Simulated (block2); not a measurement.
# DMRG/STO-6G run of BH2Cl− (SMILES [BH2-]Cl)

What is the vertical doublet–quartet gap of BH2Cl− at DMRG/STO-6G? Input form: a Python script.

The calculation is run with block2 0.5.4.

4 further runs of the same task are left out: 1 that didn't finish, 3 set aside as unsound or not needed.

## (1) Starting point

BH2Cl− has 4 atoms, charge -1, and is taken as a doublet. SMILES: `[BH2-]Cl`. The shape is that of a GFN2-xTB optimisation.

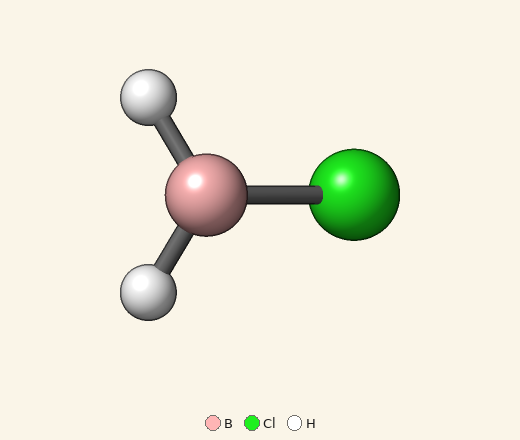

Viewed from a chosen angle; boron pink, chlorine green, hydrogen white.

## (2) A single-point energy at DMRG/STO-6G

Contents of job.py:

```python
import numpy as np
from pyscf import cc, dft, gto, mcscf, mp, scf
from pyblock2._pyscf.ao2mo import integrals as itg
from pyblock2.driver.core import DMRGDriver, SymmetryTypes

mol = gto.M(atom=[
    ("B", (-0.072740, -0.194320, -0.337270)),
    ("Cl", (1.390160, 0.062360, 0.884750)),
    ("H", (-0.963970, -0.752550, 0.264630)),
    ("H", (-0.353460, 0.884500, -0.812110)),
], basis="sto-6g", charge=-1, spin=1, verbose=3)
print("nao                            = %d" % (mol.nao))
mf = scf.ROHF(mol)
mf.conv_tol = 1e-10
mf.max_cycle = 200
mf.kernel()
if not mf.converged:
    mf = mf.newton().run(mf.mo_coeff, mf.mo_occ)
print(f"SCF energy                     = {mf.e_tot:.10f}")
# MP2, CCSD and CCSD(T) with the same frozen core
ref = scf.UHF(mol).run(mf.make_rdm1(), conv_tol=1e-10)
pt = mp.MP2(ref, frozen=6).run()
mycc = cc.CCSD(ref, frozen=6)
mycc.max_cycle = 150
mycc.kernel()
print("E(MP2)                         = %.10f" % (pt.e_tot))
if mycc.converged:
    print("CCSD total energy              = %.10f" % (mycc.e_tot))
    print("CCSD(T) total energy           = %.10f" % (mycc.e_tot + mycc.ccsd_t()))
# a few density functionals on the same geometry and basis
ks = dft.UKS(mol, xc="tpssh").set(conv_tol=1e-9, verbose=3).run(mf.make_rdm1())
if ks.converged:
    print("E(TPSSh)                       = %.8f" % (ks.e_tot))
ks = dft.UKS(mol, xc="b3lyp").set(conv_tol=1e-9, verbose=3).run(mf.make_rdm1())
if ks.converged:
    print(f"E(B3LYP)                       = {ks.e_tot:.8f}")
ks = dft.UKS(mol, xc="revpbe").set(conv_tol=1e-9, verbose=3).run(mf.make_rdm1())
if ks.converged:
    print(f"E(revPBE)                      = {ks.e_tot:.8f}")
ks = dft.UKS(mol, xc="m06l").set(conv_tol=1e-9, verbose=3).run(mf.make_rdm1())
if ks.converged:
    print(f"E(M06-L)                       = {ks.e_tot:.8f}")
# rotate to MP2 natural orbitals
occ_no, mo = mcscf.addons.make_natural_orbitals(mp.MP2(mf.to_uhf(), frozen=6).run())
mf.mo_coeff = mo
ncas, n_elec, spin, ecore, h1e, g2e, orb_sym = itg.get_rhf_integrals(mf, ncore=6, ncas=10, pg_symm=False, g2e_symm=1)
driver = DMRGDriver(scratch="./tmp", symm_type=SymmetryTypes.SU2, stack_mem=1500 << 20, n_threads=1)
# order the orbitals along the chain
idx = driver.orbital_reordering(h1e, g2e, method="gaopt")
print("orbital order:", idx.tolist())
h1e = h1e[np.ix_(idx, idx)]
g2e = g2e[np.ix_(idx, idx, idx, idx)]
orb_sym = np.array(orb_sym)[idx]
driver.initialize_system(n_sites=ncas, n_elec=n_elec, spin=spin, orb_sym=orb_sym)
mpo = driver.get_qc_mpo(h1e=h1e, g2e=g2e, ecore=ecore, iprint=0)
occs = np.array([1.7] * 6 + [1.0] * 1 + [0.3] * 3)[idx]
ket = driver.get_random_mps(tag="GS", bond_dim=50, nroots=1, occs=occs)
bond_dims = [50] * 2 + [100] * 2
noises = [0.0001] * 2 + [1e-05] * 2 + [0]
thrds = [1e-09] * 4
e = driver.dmrg(mpo, ket, n_sweeps=10, tol=1e-07, bond_dims=bond_dims, noises=noises, thrds=thrds, iprint=2)
ms, dws, es = driver.get_dmrg_results()
print("max discarded weight           = %.3e" % (dws[-1]))
print(f"total energy                   = {e:.10f}")
dm1 = driver.get_1pdm(ket)
print("occupation numbers             =", np.round(np.linalg.eigvalsh(dm1)[::-1], 5).tolist())
c_act = mf.mo_coeff[:, 6:16][:, idx]
dm_ao = c_act @ dm1 @ c_act.T + 2 * mf.mo_coeff[:, :6] @ mf.mo_coeff[:, :6].T
print("dipole / D                     =", np.round(scf.hf.dip_moment(mol, dm_ao, verbose=0), 4).tolist())
print(f"max block entropy              = {max(driver.get_bipartite_entanglement(ket)):.4f}")
# exact diagonalisation in the same space
ci = mcscf.CASCI(mf, 10, (7, 6))
ci.fix_spin_(ss=0.75)
ci.fcisolver.conv_tol = 1e-10
ci.fcisolver.max_cycle = 200
ci.kernel()
print("E(FCI)                         = %.10f" % (ci.e_tot))
```

Started as:

```sh
python job.py
```

The log of the run:

```text
nao                            = 16
converged SCF energy = -483.654125863374
SCF energy                     = -483.6541258634
converged SCF energy = -483.655305644397  <S^2> = 0.75546178  2S+1 = 2.0054543
E(UMP2) = -483.687085819104  E_corr = -0.0317801747069343
E(SCS-UMP2) = -483.692086642057  E_corr = -0.0367809976603401
E(UCCSD) = -483.7014589185862  E_corr = -0.04615327418957719
E(MP2)                         = -483.6870858191
CCSD total energy              = -483.7014589186
UCCSD(T) correction = -0.000372857102199165
CCSD(T) total energy           = -483.7018317757
converged SCF energy = -484.55120685471  <S^2> = 0.75217876  2S+1 = 2.0021776
E(TPSSh)                       = -484.55120685
converged SCF energy = -484.507275078008  <S^2> = 0.75163862  2S+1 = 2.001638
E(B3LYP)                       = -484.50727508
converged SCF energy = -484.411119075793  <S^2> = 0.752227  2S+1 = 2.0022258
E(revPBE)                      = -484.41111908
converged SCF energy = -484.576405736109  <S^2> = 0.75295541  2S+1 = 2.0029532
E(M06-L)                       = -484.57640574
E(UMP2) = -483.686015403376  E_corr = -0.0318895400026108
E(SCS-UMP2) = -483.691007810874  E_corr = -0.0368819475006418
orbital order: [5, 8, 4, 7, 6, 9, 3, 2, 0, 1]
Environment initialization | Nsites =    10 | Center =     0
 INIT-R <-- Site =    7 ..  Bmem =   200 B Rmem =   112 B T = 0.00
 INIT-R <-- Site =    6 ..  Bmem = 2.87 KB Rmem = 1.60 KB T = 0.00
 INIT-R <-- Site =    5 ..  Bmem = 23.5 KB Rmem = 4.66 KB T = 0.00
 INIT-R <-- Site =    4 ..  Bmem = 70.9 KB Rmem = 18.8 KB T = 0.00
 INIT-R <-- Site =    3 ..  Bmem =  286 KB Rmem =  163 KB T = 0.02
 INIT-R <-- Site =    2 ..  Bmem = 1.28 MB Rmem =  346 KB T = 0.02
 INIT-R <-- Site =    1 ..  Bmem = 2.44 MB Rmem =  278 KB T = 0.03
 INIT-R <-- Site =    0 ..  Bmem = 1.99 MB Rmem =  195 KB T = 0.02
Time init sweep =        0.092 | MaxBmem = 2.44 MB | MaxRmem =  278 KB
 | Tread = 0.000 | Twrite = 0.007 | Tfpread = 0.000 | Tfpwrite = 0.004 | data = 0.98 MB | cpsd = 774 KB | Tasync = 0.000

Sweep =    0 | Direction =  forward | Bond dimension =   50 | Noise =  1.00e-04 | Dav threshold =  1.00e-09
 --> Site =    0-   1 .. Mmps =    4 Ndav =  20 E =   -483.2615581344 Error = 0.00e+00 FLOPS = 5.13e+08 Tdav = 0.00 T = 0.01
 --> Site =    1-   2 .. Mmps =   15 Ndav =  16 E =   -483.3150946571 Error = 0.00e+00 FLOPS = 8.13e+08 Tdav = 0.01 T = 0.03
 --> Site =    2-   3 .. Mmps =   50 Ndav =  15 E =   -483.6847061015 Error = 1.12e-08 FLOPS = 1.29e+09 Tdav = 0.04 T = 0.07
 --> Site =    3-   4 .. Mmps =   50 Ndav =  12 E =   -483.6916357615 Error = 1.22e-06 FLOPS = 2.34e+09 Tdav = 0.05 T = 0.11
 --> Site =    4-   5 .. Mmps =   50 Ndav =   8 E =   -483.6947764327 Error = 1.28e-07 FLOPS = 1.63e+09 Tdav = 0.02 T = 0.06
 --> Site =    5-   6 .. Mmps =   50 Ndav =   9 E =   -483.7014307133 Error = 4.38e-09 FLOPS = 1.70e+09 Tdav = 0.01 T = 0.08
 --> Site =    6-   7 .. Mmps =   50 Ndav =   6 E =   -483.7016817031 Error = 8.80e-11 FLOPS = 7.85e+08 Tdav = 0.00 T = 0.02
 --> Site =    7-   8 .. Mmps =   47 Ndav =   4 E =   -483.7016871912 Error = 1.35e-20 FLOPS = 3.33e+08 Tdav = 0.00 T = 0.02
 --> Site =    8-   9 .. Mmps =   14 Ndav =   5 E =   -483.7017712378 Error = 1.13e-20 FLOPS = 3.38e+08 Tdav = 0.00 T = 0.01
Time elapsed =      0.436 | E =    -483.7017712378 | DW = 1.21692e-06
Time sweep =        0.436 | 212 MFLOP/SWP
 | Dmem = 388 KB (10%) | Imem = 58.1 KB (96%) | Hmem = 4.19 MB | Wmem = 20.0 KB | Pmem = 166 KB
 | Tread = 0.006 | Twrite = 0.006 | Tfpread = 0.005 | Tfpwrite = 0.004 | Tmporead = 0.000
 | data = 1.31 MB | cpsd = 1.06 MB | Tasync = 0.000
 | Trot = 0.010 | Tctr = 0.001 | Tint = 0.000 | Tmid = 0.000 | Tdctr = 0.004 | Tdiag = 0.004 | Tinfo = 0.006
 | Teff = 0.241 | Tprt = 0.010 | Teig = 0.134 | Tblk = 0.411 | Tmve = 0.025 | Tdm = 0.001 | Tsplt = 0.004 | Tsvd = 0.000 | Torth = 0.000

Sweep =    1 | Direction = backward | Bond dimension =   50 | Noise =  1.00e-04 | Dav threshold =  1.00e-09
 <-- Site =    8-   9 .. Mmps =    3 Ndav =   1 E =   -483.7017712378 Error = 0.00e+00 FLOPS = 1.48e+08 Tdav = 0.00 T = 0.00
 <-- Site =    7-   8 .. Mmps =   10 Ndav =   3 E =   -483.7017712802 Error = 0.00e+00 FLOPS = 3.53e+08 Tdav = 0.00 T = 0.02
 <-- Site =    6-   7 .. Mmps =   31 Ndav =   4 E =   -483.7017717146 Error = 0.00e+00 FLOPS = 7.22e+08 Tdav = 0.00 T = 0.04
 <-- Site =    5-   6 .. Mmps =   50 Ndav =   5 E =   -483.7017767197 Error = 1.16e-09 FLOPS = 1.50e+09 Tdav = 0.01 T = 0.17
 <-- Site =    4-   5 .. Mmps =   50 Ndav =   7 E =   -483.7018176089 Error = 5.53e-07 FLOPS = 2.82e+09 Tdav = 0.04 T = 0.20
 <-- Site =    3-   4 .. Mmps =   50 Ndav =   6 E =   -483.7019037621 Error = 3.93e-06 FLOPS = 2.60e+09 Tdav = 0.03 T = 0.09
 <-- Site =    2-   3 .. Mmps =   50 Ndav =   4 E =   -483.7019050525 Error = 1.17e-06 FLOPS = 1.02e+09 Tdav = 0.01 T = 0.05
 <-- Site =    1-   2 .. Mmps =   50 Ndav =   2 E =   -483.7019039087 Error = 9.39e-09 FLOPS = 4.84e+08 Tdav = 0.00 T = 0.03
 <-- Site =    0-   1 .. Mmps =   26 Ndav =   1 E =   -483.7019039087 Error = 5.08e-21 FLOPS = 1.37e+08 Tdav = 0.00 T = 0.02
Time elapsed =      1.067 | E =    -483.7019050525 | DE = -1.34e-04 | DW = 3.92889e-06
Time sweep =        0.631 | 230 MFLOP/SWP
 | Dmem = 401 KB (13%) | Imem = 74.7 KB (96%) | Hmem = 8.06 MB | Wmem = 26.3 KB | Pmem = 239 KB
 | Tread = 0.003 | Twrite = 0.007 | Tfpread = 0.003 | Tfpwrite = 0.003 | Tmporead = 0.000
 | data = 1.14 MB | cpsd = 924 KB | Tasync = 0.000
 | Trot = 0.012 | Tctr = 0.000 | Tint = 0.001 | Tmid = 0.000 | Tdctr = 0.001 | Tdiag = 0.006 | Tinfo = 0.005
 | Teff = 0.427 | Tprt = 0.025 | Teig = 0.105 | Tblk = 0.604 | Tmve = 0.026 | Tdm = 0.001 | Tsplt = 0.004 | Tsvd = 0.000 | Torth = 0.000

Sweep =    2 | Direction =  forward | Bond dimension =  100 | Noise =  1.00e-05 | Dav threshold =  1.00e-09
 --> Site =    0-   1 .. Mmps =    4 Ndav =   1 E =   -483.7019039087 Error = 0.00e+00 FLOPS = 1.47e+08 Tdav = 0.00 T = 0.01
 --> Site =    1-   2 .. Mmps =   15 Ndav =   1 E =   -483.7019039087 Error = 0.00e+00 FLOPS = 3.94e+08 Tdav = 0.00 T = 0.03
 --> Site =    2-   3 .. Mmps =   56 Ndav =   4 E =   -483.7019050530 Error = 0.00e+00 FLOPS = 1.01e+09 Tdav = 0.01 T = 0.05
 --> Site =    3-   4 .. Mmps =  100 Ndav =   5 E =   -483.7019153930 Error = 8.81e-08 FLOPS = 2.77e+09 Tdav = 0.03 T = 0.11
 --> Site =    4-   5 .. Mmps =  100 Ndav =   5 E =   -483.7019195927 Error = 2.75e-08 FLOPS = 5.47e+09 Tdav = 0.04 T = 0.16
 --> Site =    5-   6 .. Mmps =  100 Ndav =   3 E =   -483.7019195772 Error = 2.54e-10 FLOPS = 2.94e+09 Tdav = 0.02 T = 0.17
 --> Site =    6-   7 .. Mmps =  100 Ndav =   1 E =   -483.7019195768 Error = 4.92e-13 FLOPS = 8.02e+08 Tdav = 0.00 T = 0.08
 --> Site =    7-   8 .. Mmps =   67 Ndav =   1 E =   -483.7019195768 Error = 1.60e-20 FLOPS = 5.89e+08 Tdav = 0.00 T = 0.05
 --> Site =    8-   9 .. Mmps =   15 Ndav =   1 E =   -483.7019195768 Error = 3.93e-22 FLOPS = 2.24e+08 Tdav = 0.00 T = 0.02
Time elapsed =      1.742 | E =    -483.7019195927 | DE = -1.45e-05 | DW = 8.81420e-08
Time sweep =        0.675 | 364 MFLOP/SWP
 | Dmem = 1.34 MB (6%) | Imem = 83.9 KB (97%) | Hmem = 18.3 MB | Wmem = 45.8 KB | Pmem = 437 KB
 | Tread = 0.012 | Twrite = 0.014 | Tfpread = 0.011 | Tfpwrite = 0.011 | Tmporead = 0.000
 | data = 4.11 MB | cpsd = 3.29 MB | Tasync = 0.000
 | Trot = 0.023 | Tctr = 0.001 | Tint = 0.000 | Tmid = 0.000 | Tdctr = 0.010 | Tdiag = 0.007 | Tinfo = 0.008
 | Teff = 0.451 | Tprt = 0.019 | Teig = 0.104 | Tblk = 0.626 | Tmve = 0.048 | Tdm = 0.002 | Tsplt = 0.009 | Tsvd = 0.000 | Torth = 0.000

Sweep =    3 | Direction = backward | Bond dimension =  100 | Noise =  1.00e-05 | Dav threshold =  1.00e-09
 <-- Site =    8-   9 .. Mmps =    3 Ndav =   1 E =   -483.7019195768 Error = 0.00e+00 FLOPS = 1.79e+08 Tdav = 0.00 T = 0.01
 <-- Site =    7-   8 .. Mmps =   10 Ndav =   1 E =   -483.7019195768 Error = 0.00e+00 FLOPS = 4.63e+08 Tdav = 0.00 T = 0.04
 <-- Site =    6-   7 .. Mmps =   34 Ndav =   1 E =   -483.7019195768 Error = 0.00e+00 FLOPS = 9.55e+08 Tdav = 0.00 T = 0.07
 <-- Site =    5-   6 .. Mmps =  100 Ndav =   2 E =   -483.7019195772 Error = 1.05e-14 FLOPS = 2.40e+09 Tdav = 0.01 T = 0.30
 <-- Site =    4-   5 .. Mmps =  100 Ndav =   3 E =   -483.7019196499 Error = 1.36e-08 FLOPS = 3.87e+09 Tdav = 0.06 T = 0.47
 <-- Site =    3-   4 .. Mmps =  100 Ndav =   4 E =   -483.7019202456 Error = 1.27e-07 FLOPS = 2.99e+09 Tdav = 0.06 T = 0.22
 <-- Site =    2-   3 .. Mmps =  100 Ndav =   2 E =   -483.7019198427 Error = 5.20e-09 FLOPS = 1.44e+09 Tdav = 0.01 T = 0.11
 <-- Site =    1-   2 .. Mmps =  100 Ndav =   1 E =   -483.7019198418 Error = 9.48e-13 FLOPS = 6.64e+08 Tdav = 0.00 T = 0.06
 <-- Site =    0-   1 .. Mmps =   30 Ndav =   1 E =   -483.7019198418 Error = 2.55e-21 FLOPS = 3.20e+08 Tdav = 0.00 T = 0.03
Time elapsed =      3.052 | E =    -483.7019202456 | DE = -6.53e-07 | DW = 1.27489e-07
Time sweep =        1.310 | 436 MFLOP/SWP
 | Dmem = 1.39 MB (8%) | Imem = 93.6 KB (97%) | Hmem = 28.9 MB | Wmem = 61.6 KB | Pmem = 679 KB
 | Tread = 0.011 | Twrite = 0.018 | Tfpread = 0.011 | Tfpwrite = 0.014 | Tmporead = 0.000
 | data = 4.11 MB | cpsd = 3.21 MB | Tasync = 0.000
 | Trot = 0.034 | Tctr = 0.000 | Tint = 0.001 | Tmid = 0.000 | Tdctr = 0.001 | Tdiag = 0.011 | Tinfo = 0.008
 | Teff = 0.985 | Tprt = 0.053 | Teig = 0.148 | Tblk = 1.245 | Tmve = 0.063 | Tdm = 0.003 | Tsplt = 0.012 | Tsvd = 0.000 | Torth = 0.000

Sweep =    4 | Direction =  forward | Bond dimension =  100 | Noise =  0.00e+00 | Dav threshold =  1.00e-08
 --> Site =    0-   1 .. Mmps =    4 Ndav =   1 E =   -483.7019198418 Error = 0.00e+00 FLOPS = 2.94e+08 Tdav = 0.00 T = 0.01
 --> Site =    1-   2 .. Mmps =   15 Ndav =   1 E =   -483.7019198418 Error = 0.00e+00 FLOPS = 6.58e+08 Tdav = 0.00 T = 0.05
 --> Site =    2-   3 .. Mmps =   56 Ndav =   1 E =   -483.7019198418 Error = 0.00e+00 FLOPS = 1.19e+09 Tdav = 0.01 T = 0.08
 --> Site =    3-   4 .. Mmps =  100 Ndav =   3 E =   -483.7019202452 Error = 8.87e-08 FLOPS = 3.18e+09 Tdav = 0.04 T = 0.17
 --> Site =    4-   5 .. Mmps =  100 Ndav =   2 E =   -483.7019199833 Error = 9.24e-09 FLOPS = 4.30e+09 Tdav = 0.04 T = 0.41
 --> Site =    5-   6 .. Mmps =  100 Ndav =   1 E =   -483.7019199395 Error = 8.28e-20 FLOPS = 2.43e+09 Tdav = 0.01 T = 0.31
 --> Site =    6-   7 .. Mmps =   38 Ndav =   1 E =   -483.7019199395 Error = 5.85e-21 FLOPS = 1.24e+09 Tdav = 0.00 T = 0.09
 --> Site =    7-   8 .. Mmps =   13 Ndav =   1 E =   -483.7019199395 Error = 1.37e-20 FLOPS = 2.61e+08 Tdav = 0.00 T = 0.03
 --> Site =    8-   9 .. Mmps =    6 Ndav =   1 E =   -483.7019199395 Error = 1.74e-21 FLOPS = 1.55e+07 Tdav = 0.00 T = 0.01
Time elapsed =      4.204 | E =    -483.7019202452 | DE = 4.34e-10 | DW = 8.87318e-08
Time sweep =        1.152 | 308 MFLOP/SWP
 | Dmem = 1.40 MB (8%) | Imem = 93.6 KB (97%) | Hmem = 28.8 MB | Wmem = 64.1 KB | Pmem = 0 B
 | Tread = 0.018 | Twrite = 0.015 | Tfpread = 0.017 | Tfpwrite = 0.011 | Tmporead = 0.000
 | data = 3.27 MB | cpsd = 2.57 MB | Tasync = 0.000
 | Trot = 0.027 | Tctr = 0.001 | Tint = 0.001 | Tmid = 0.000 | Tdctr = 0.010 | Tdiag = 0.010 | Tinfo = 0.010
 | Teff = 0.934 | Tprt = 0.000 | Teig = 0.098 | Tblk = 1.096 | Tmve = 0.055 | Tdm = 0.001 | Tsplt = 0.008 | Tsvd = 0.000 | Torth = 0.000

max discarded weight           = 8.873e-08
total energy                   = -483.7019202452
occupation numbers             = [1.99987, 1.99957, 1.9988, 1.98544, 1.9797, 1.97618, 1.00068, 0.02285, 0.02072, 0.01619]
dipole / D                     = [-2.3086, 0.0856, -1.1823]
max block entropy              = 0.1337
CASCI E = -483.701920334395  E(CI) = -29.8398432030732  S^2 = 0.7500000
E(FCI)                         = -483.7019203344
```

Wall time 28 s (1 thread of Intel Xeon at 2.50GHz (Skylake/Cascade Lake), shared host); peak memory 0.3 GiB.

(Continued in part 2 of 2.)
